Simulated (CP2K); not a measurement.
Consider acetylacetone enol at its PBE geometry (Å).

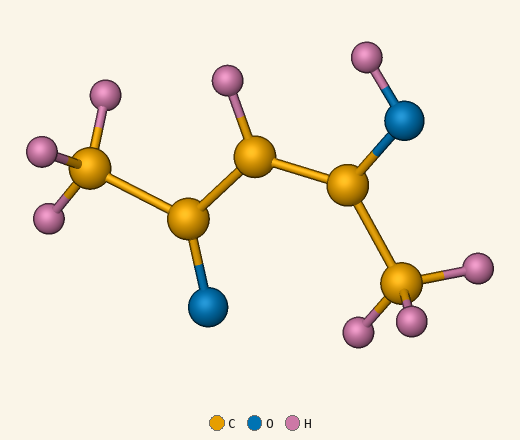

The molecule (carbon orange, oxygen blue, hydrogen pink).

```xyz
15

C     2.5272   -0.0756    0.2176
C     1.0822   -0.4992    0.0026
O     0.8021   -1.6866   -0.2151
C     0.0903    0.5765    0.0701
C    -1.2575    0.4220   -0.0477
C    -2.0213   -0.8338   -0.2810
O    -2.0983    1.4929    0.0481
H     2.8461    0.6032   -0.5876
H     2.6375    0.4738    1.1641
H     3.1745   -0.9589    0.2244
H     0.4739    1.5859    0.2469
H    -2.7936   -0.9381    0.4947
H    -2.5456   -0.7671   -1.2465
H    -1.3498   -1.6952   -0.2823
H    -1.5678    2.3002    0.1916
```

Method: CP2K XAS_TDP, all-electron GAPW, PBEh(45%), aug-cc-pVDZ, TDA, no relativity.

Question: Predict the bright core excitations at the C K edge.

Leading lines: C1 284.35 eV, C2 282.00 eV, C4 281.21 eV, C5 282.32 eV and C6 284.71 eV. The leading line of an atom is its first one with 35 % of the strongest within 2.5 eV of its lowest line over the strength cut. 

The first six lines of each atom computed with a strength over 0.0015:

```csv
atom,energy (eV),states,"strength, one atom"
C1 (bonded to C and 3 H),283.74,1,0.0070
,284.35,1,0.0208
,284.65,1,0.0078
,285.00,1,0.0138
,285.49,1,0.0062
,286.08,1,0.0033
C2 (bonded to 2 C and O),282.00,1,0.0651
,286.90,1,0.0074
,287.34,1,0.0018
,288.02,1,0.0037
,288.05,1,0.0018
,288.25,1,0.0039
C4 (bonded to 2 C and H),281.21,1,0.0176
,283.53,1,0.0129
,283.91,1,0.0250
,284.82,1,0.0038
,284.87,1,0.0041
,285.19,1,0.0080
C5 (bonded to 2 C and O),282.32,1,0.0669
,286.56,1,0.0032
,287.46,1,0.0204
,287.70,1,0.0021
,288.02,1,0.0071
,288.69,1,0.0022
C6 (bonded to C and 3 H),283.94,1,0.0043
,284.56,1,0.0052
,284.71,1,0.0189
,285.18,1,0.0029
,285.38,1,0.0078
,285.59,1,0.0035
```

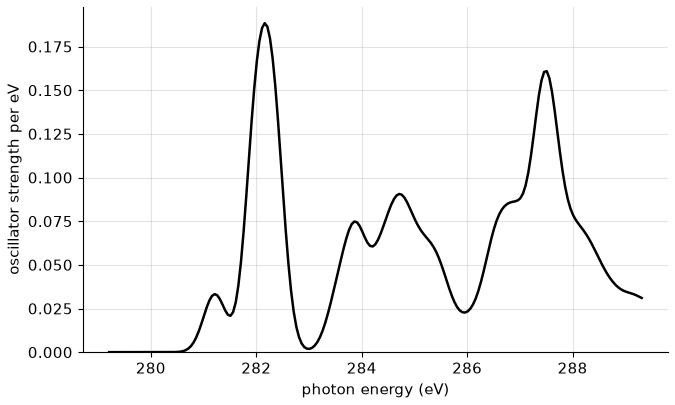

All atoms added, broadened by 0.5 eV.

Lines are vertical, at one geometry, with no vibrational structure. Without a correction of the core level, line positions, and the gaps between valence and Rydberg lines, follow the share of exact exchange. At this level such K lines come out 3 to 6 eV under measured ones. These values hold no scalar relativity, about 0.1 eV for C 1s. Rydberg lines, and the discretised continuum above threshold, depend on the basis and the box.

Measured cost: 1.9 min on 2 threads of Arm Neoverse V2, shared host (CP2K, core-level spectrum, PBEh(45%), all-electron, C5H8O2, 15 atoms, basis aug-cc-pVDZ).

[Banner, clock and machine lines of the logs are left out without a mark of their own.]

[Logs are printed without paths, hosts, clocks, repeated set-up lines and the standing remarks that a program may print on its own settings, such as how far it seeks lower states.]

[Hosts, paths, dates, database ids (printed as entryN), source tags and the programs' standing remarks are cut or masked in the printed files.]
